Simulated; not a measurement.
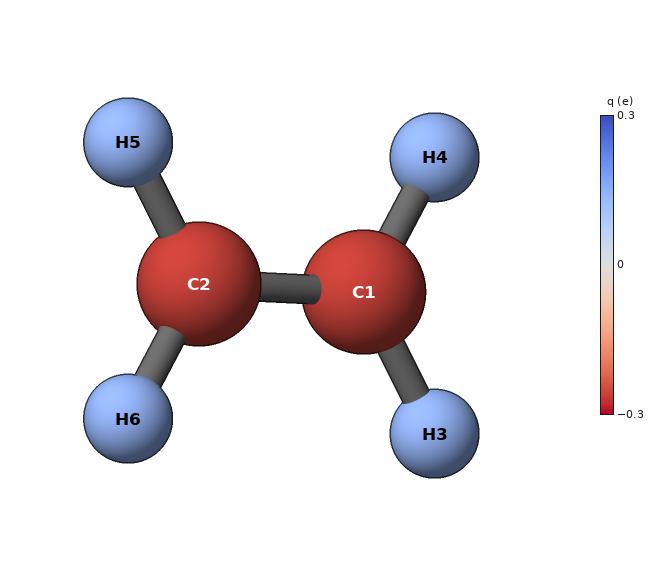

Atoms are coloured by their Mulliken charges. The computed structure is the end point of a PBE0-D4/def2-TZVP optimisation. No frequency run is at hand to confirm it as a minimum. Level of theory: RKS PBE0-D4/def2-TZVP.

List the Mulliken charges.

```json
{"atom": "C1", "value (e)": "−0.25"}
{"atom": "C2", "value (e)": "−0.25"}
{"atom": "H3", "value (e)": "0.13"}
{"atom": "H4", "value (e)": "0.13"}
{"atom": "H5", "value (e)": "0.13"}
{"atom": "H6", "value (e)": "0.13"}
```

Mulliken values depend strongly on the basis set and can even reverse the polarity of a bond.

Cost: the PBE0-D4/def2-TZVP relaxation behind this (6 atoms in its input) took 1.5 s of wall time on 4 threads of Arm Neoverse V1. The host was shared, so the time is rough. The program was a development build.
